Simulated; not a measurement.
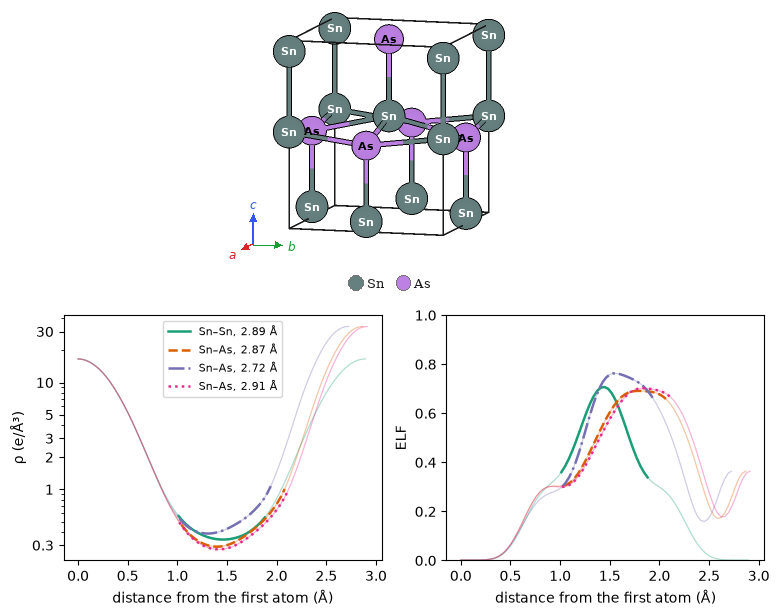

Sn$_{5}$As$_{3}$. Valence pseudo-density and ELF along straight lines between neighbouring atoms. Thin, pale parts lie inside the atomic spheres. The structure is drawn too.

Space group P4mm; a generated structure, not necessarily the stable one; computed without spin polarisation.

Level of theory: DFT r2SCAN, scalar-relativistic, plane waves, PAW.

In a PAW calculation such maps are meaningful between the atoms, not at the nuclei.

Q: What can be read from the curves?

A: Sn–Sn (2.89 Å): ρ at the midpoint is about 0.34 e/Å³; the ELF peaks at about 0.70 between the atoms.
Sn–As (2.87 Å): the density is about 0.29 e/Å³ at the midpoint; the ELF is about 0.55 at the midpoint.
Sn–As (2.72 Å): ρ is about 0.39 e/Å³ halfway; the ELF peaks at about 0.75 between the atoms.
Sn–As (2.91 Å): the density is about 0.28 e/Å³ at the midpoint; the ELF is about 0.55 at the midpoint.

The r2SCAN single point behind this (8 atoms in its input) took 5.3 min of wall time on one thread of Intel Xeon 6975P-C (Granite Rapids), with a peak memory of 1.9 GiB. The host was shared with other jobs. The program was a development build.
